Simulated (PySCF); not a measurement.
**C3H11NSSi (SMILES CC(C)N[SiH2]S): density, localisation and related maps**

```xyz
17

C    -1.1689    1.6103    0.4522
C    -0.6634    0.3606   -0.2645
C    -1.7023   -0.7593   -0.2128
N     0.5949   -0.0569    0.3172
Si    1.8081   -0.8751   -0.5616
S     3.4347   -1.1695    0.8135
H    -2.0696    1.9844   -0.0273
H    -1.3967    1.3807    1.4915
H    -0.4102    2.3884    0.4270
H    -0.4572    0.6027   -1.3121
H    -1.3293   -1.6375   -0.7341
H    -2.6293   -0.4408   -0.6821
H    -1.9108   -1.0323    0.8199
H     0.5059   -0.2304    1.3096
H     1.5460   -2.2282   -1.0472
H     2.2471    0.0104   -1.6348
H     3.5940    0.1045    1.1347
```

Geometry: GFN2-xTB.

All numbers below come from PBE0/pcSseg-1, SCF density, gas phase, non-relativistic in PySCF.

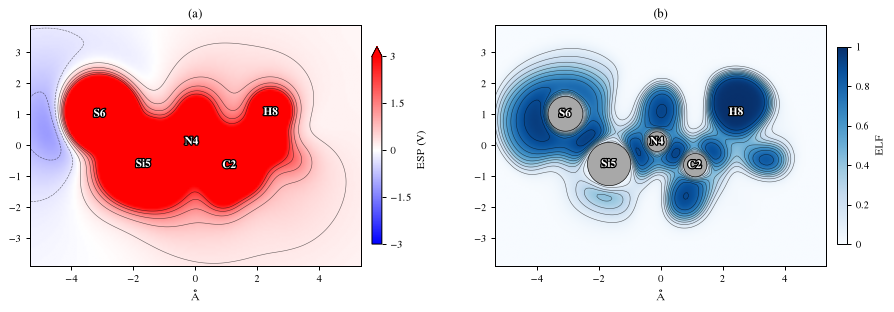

Figure 1. (a) molecular electrostatic potential; (b) electron localisation function on the plane of atoms N4, Si5 and S6. Grey discs cover the atomic cores in the ELF map.

Q: Interpret the plot.

A:
- Atoms in the plane: C, N, Si, S and H.
- C–N (1.45 Å): the ELF peaks at about 0.90 between the atoms: localised, covalent bonding.
- Si–N (1.71 Å): the ELF peaks at about 0.90 between the atoms (a polar covalent bond).
- Si–S (2.15 Å): the ELF peaks at about 0.95 between the atoms, as expected for localised, covalent bonding.
- The ELF also peaks beside S6, away from the bonds: lone-pair regions.
- In this plane, outside the dense part of the molecule, the potential is most negative (−1.2 V) near S6.

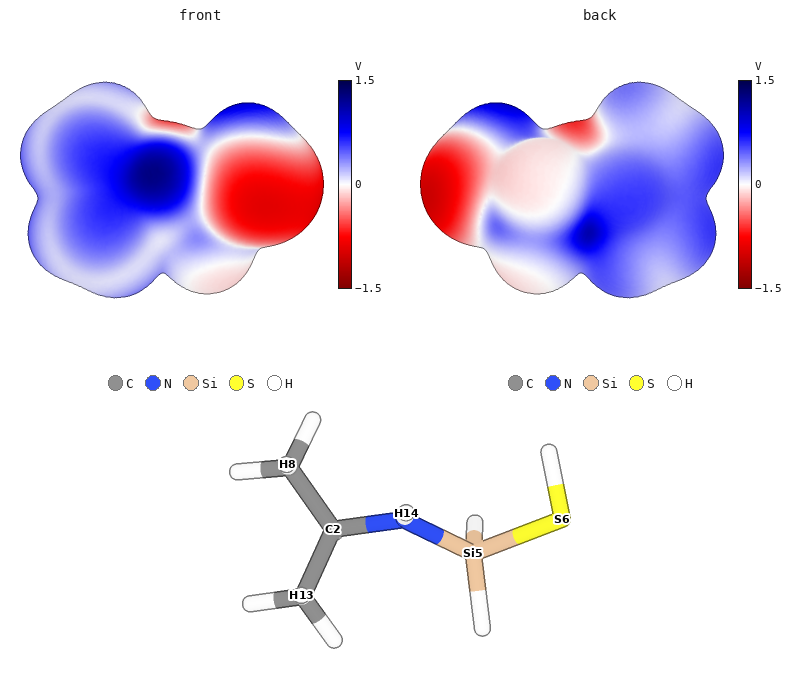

Figure 2. The electrostatic potential painted on the density surface at 0.001 e/bohr³, seen from the front and from behind; the colour scale runs from red (negative) to blue (positive). The bare structure is drawn below in the same view.

Q: Where is the surface potential most negative and most positive?

A: The most negative region (about −1.0 V) lies over S6, the most positive (about +1.2 V) over H14.

Q: How polar is the molecule by this calculation?

A: Its dipole moment is 2.59 D.

The PBE0/pcSseg-1 NMR shielding run behind this (17 atoms in its input) needed 55 s of wall time on one thread of Arm Neoverse N1, with a peak memory of 0.78 GiB. The host was shared, so the time is rough.
